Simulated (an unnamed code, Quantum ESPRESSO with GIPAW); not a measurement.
# What ¹⁷O NMR sees of each atom in Sr₅Al₆O₁₄ glass

The model of aluminate glass has 25 atoms (Sr₅Al₆O₁₄). It was melted and quenched by classical molecular dynamics and then relaxed with PBE. Each point is one O atom, with its shielding from a GIPAW calculation (PBE, Quantum ESPRESSO) and its coupling from the field gradient by the unnamed code.

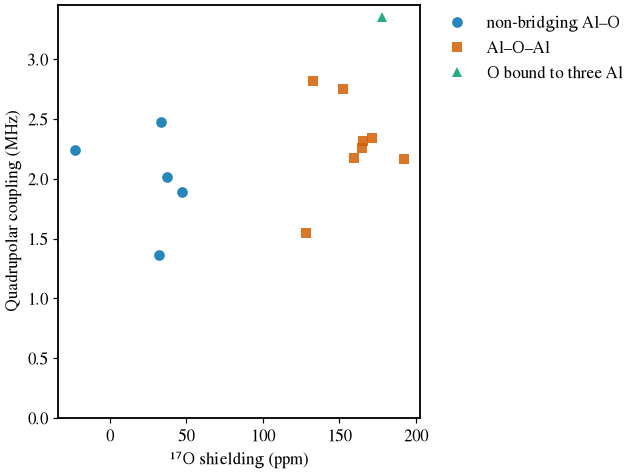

Oxygens bound to one Al and not bridging average 25.6 ppm and oxygens in Al–O–Al bridges 158.4 ppm. The two don't overlap on this axis. Computed so, ¹⁷O couplings come out about 10 to 20 % above those measured in silica. The cell is small and was quenched fast, so it shows how the kinds of atom differ, not how many of each a real glass holds.

Measured cost of this study's runs, whether or not they are used above (PBE, Sr5Al6O14, 25 atoms, k-mesh 2×2×2), on shared hosts:

| program | run | cutoff | hardware | wall time |
| --- | --- | --- | --- | --- |
| unnamed code | cell relaxation | 420 eV | 4 threads of Arm Neoverse V1 | 62 s |
| unnamed code | SCF and fields at the nuclei | 420 eV | 4 threads of Arm Neoverse V1 | 10 s |

Each time is that of one step. Some steps read the files of earlier runs, which need not all be listed here.

[This study's Quantum ESPRESSO runs used a patched development version (8.0dev).]
